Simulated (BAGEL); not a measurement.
# AlHBrClO (SMILES [OH][Al]([Cl])[Br]): HF/6-31G(d) (density fitting with qzvpp-jkfit, spherical functions)

Aim: the vertical ionisation energy of AlHBrClO at HF/6-31G* (density fitting with qzvpp-jkfit, spherical functions), from 2 runs. 

The results are computed with BAGEL 1.2.2.

4 further runs of the same task are left out: 1 for a known fault of the program, 1 that didn't finish, 2 set aside as unsound or not needed.

## Step 1: The structure to begin with

AlHBrClO has 5 atoms, charge 0, and is taken as a singlet. SMILES: `[OH][Al]([Cl])[Br]`. Geometry: relaxed at PBE0-D4/def2-TZVP. This is one conformer, not always the lowest.

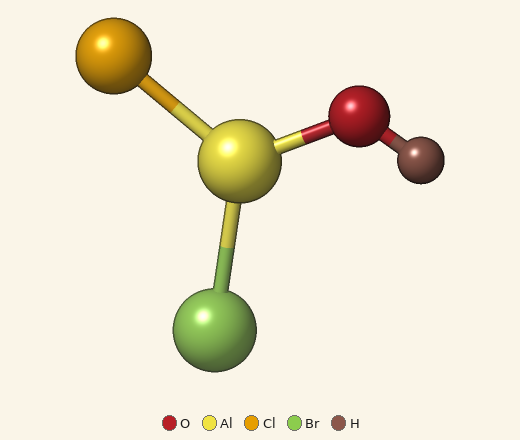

The structure, seen from a chosen angle (oxygen red, aluminium yellow, chlorine amber, bromine green, hydrogen brown).

## Step 2: A single-point energy at HF/6-31G(d) (density fitting with qzvpp-jkfit, spherical functions)

Contents of hf.json:

```json
{ "bagel" : [

{
  "title" : "molecule",
  "basis" : "6-31gs.json",
  "df_basis" : "qzvpp-jkfit",
  "angstrom" : "true",
  "geometry" : [
    { "atom" : "O", "xyz" : [       0.394000,       1.232900,       0.316200 ] },
    { "atom" : "Al", "xyz" : [       0.041000,      -0.390400,       0.081600 ] },
    { "atom" : "Cl", "xyz" : [       0.895100,      -1.778400,       1.359800 ] },
    { "atom" : "Br", "xyz" : [      -1.316100,      -1.065600,      -1.564400 ] },
    { "atom" : "H", "xyz" : [       0.036000,       1.927800,      -0.234700 ] }
  ]
},

{ "title" : "hf" },

{ "title" : "print", "file" : "orbitals.molden", "orbitals" : "true" }

]}
```

The basis set 6-31G* is read from a file made from the Basis Set Exchange's data (not shown).

The run is started by

```bash
BAGEL_NUM_THREADS=1 BAGEL hf.json > hf.out
```

What it wrote:

```text
* using 1 threads per process

  ===============================================================
  ===============================================================

  *** Geometry ***

  { "atom" : "O", "xyz" : [      0.744552,      2.329843,      0.597531 ] },
  { "atom" : "Al", "xyz" : [      0.077479,     -0.737749,      0.154202 ] },
  { "atom" : "Cl", "xyz" : [      1.691494,     -3.360689,      2.569650 ] },
  { "atom" : "Br", "xyz" : [     -2.487069,     -2.013692,     -2.956288 ] },
  { "atom" : "H", "xyz" : [      0.068030,      3.643014,     -0.443519 ] },

  Number of auxiliary basis functions:      617

  Since a DF basis is specified, we compute 2- and 3-index integrals:
    o Being stored without compression. Storage requirement is 0.035 GB

  Number of basis functions:       84
  Number of electrons      :       74

    * METHOD: MOLECULE                             0.44

  *** RHF ***

  === Nuclear Repulsion ===
   361.4947462264

      * DIIS with orbital gradients will be used.

  === RHF iteration (6-31gs.json) ===
      0      -3348.94633255          0.01800748           0.14
      1      -3349.05558188          0.01248583           0.13
      2      -3349.13166643          0.00092157           0.13
      3      -3349.13245764          0.00028762           0.14
      4      -3349.13252536          0.00006847           0.14
      5      -3349.13252940          0.00001549           0.14
      6      -3349.13252976          0.00000544           0.13
      7      -3349.13252981          0.00000149           0.14
      8      -3349.13252982          0.00000051           0.13
      9      -3349.13252982          0.00000020           0.13
     10      -3349.13252982          0.00000005           0.13
     11      -3349.13252982          0.00000002           0.13
     12      -3349.13252982          0.00000001           0.13
    * SCF iteration converged.

    * Permanent dipole moment:
           (    0.252517,    -0.667758,     0.412248) a.u.

    * METHOD: HF                                   2.07

    * METHOD: PRINT                                0.02

  ===============================================================
```

It took 2.6 s on 1 thread of Arm Neoverse V1, shared host; peak memory 0.16 GiB.

## Step 3: The doublet cation, same level

Contents of hf.json:

```json
{ "bagel": [

{
  "title": "molecule",
  "basis": "6-31gs.json",
  "df_basis": "qzvpp-jkfit",
  "angstrom": true,
  "geometry": [
    { "atom": "O", "xyz": [    0.394000,    1.232900,    0.316200 ] },
    { "atom": "Al", "xyz": [    0.041000,   -0.390400,    0.081600 ] },
    { "atom": "Cl", "xyz": [    0.895100,   -1.778400,    1.359800 ] },
    { "atom": "Br", "xyz": [   -1.316100,   -1.065600,   -1.564400 ] },
    { "atom": "H", "xyz": [    0.036000,    1.927800,   -0.234700 ] }
  ]
},
{ "title": "uhf", "charge": 1, "nopen": 1 },
{ "title": "print", "file": "orbitals.molden", "orbitals": true }

]}
```

The basis set 6-31G* is read from a file made from the Basis Set Exchange's data (not shown).

The run is started by

```bash
BAGEL_NUM_THREADS=1 BAGEL hf.json > hf.out
```

What it wrote:

```text
* using 1 threads per process

  ===============================================================
  ===============================================================

  *** Geometry ***

  { "atom" : "O", "xyz" : [      0.744552,      2.329843,      0.597531 ] },
  { "atom" : "Al", "xyz" : [      0.077479,     -0.737749,      0.154202 ] },
  { "atom" : "Cl", "xyz" : [      1.691494,     -3.360689,      2.569650 ] },
  { "atom" : "Br", "xyz" : [     -2.487069,     -2.013692,     -2.956288 ] },
  { "atom" : "H", "xyz" : [      0.068030,      3.643014,     -0.443519 ] },

  Number of auxiliary basis functions:      617

  Since a DF basis is specified, we compute 2- and 3-index integrals:
    o Being stored without compression. Storage requirement is 0.035 GB

  Number of basis functions:       84
  Number of electrons      :       74

    * METHOD: MOLECULE                             0.44

  *** Open-shell HF ***

  === Nuclear Repulsion ===
   361.4947462264

      * DIIS with orbital gradients will be used.

  === UHF iteration (6-31gs.json) ===
      0      -3348.51739257          0.03765292           0.28
      1      -3348.62585881          0.02946809           0.27
      2      -3348.68424516          0.02132211           0.27
      3      -3348.74053227          0.00124611           0.27
      4      -3348.74204724          0.00053443           0.27
      5      -3348.74252653          0.00028839           0.27
      6      -3348.74272720          0.00015121           0.27
      7      -3348.74280537          0.00009939           0.27
      8      -3348.74283950          0.00007304           0.27
      9      -3348.74286162          0.00004355           0.27
     10      -3348.74286974          0.00001668           0.27
     11      -3348.74287104          0.00000584           0.27
     12      -3348.74287137          0.00000271           0.26
     13      -3348.74287150          0.00000132           0.27
     14      -3348.74287154          0.00000067           0.27
     15      -3348.74287155          0.00000038           0.27
     16      -3348.74287155          0.00000024           0.26
     17      -3348.74287155          0.00000016           0.26
     18      -3348.74287155          0.00000011           0.26
     19      -3348.74287155          0.00000007           0.26
     20      -3348.74287155          0.00000005           0.27
     21      -3348.74287155          0.00000002           0.26
     22      -3348.74287155          0.00000001           0.26
     23      -3348.74287155          0.00000001           0.27
    * SCF iteration converged.

    * S^2 (UHF) is 0.7571

    * Permanent dipole moment:
           (    1.342569,    -0.409053,     1.772241) a.u.

    * METHOD: UHF                                  6.73

    * METHOD: PRINT                                0.02

  ===============================================================
```

Wall time 7.5 s (1 thread of Arm Neoverse V1, shared host); peak memory 0.16 GiB.

## Step 4: Summary of results

Level: HF/6-31G* (density fitting with qzvpp-jkfit, spherical functions).

| quantity | value |
| --- | --- |
| singlet AlHBrClO: total energy | -3349.13253 Eh |
| singlet AlHBrClO: dipole moment | 2.10 D |
| singlet AlHBrClO: HOMO energy | -11.87 eV |
| singlet AlHBrClO: LUMO energy | 1.92 eV |
| singlet AlHBrClO: HOMO–LUMO gap | 13.78 eV |
| doublet cation: total energy | -3348.74287 Eh |
| doublet cation: ⟨S²⟩ | 0.757 |
| vertical ionisation energy (to the doublet cation) | 10.603 eV |

In words: Removing an electron at fixed nuclei costs 10.60 eV (245 kcal/mol). The negative HOMO energy of the first species, 11.87 eV, lies 1.26 eV above that difference.
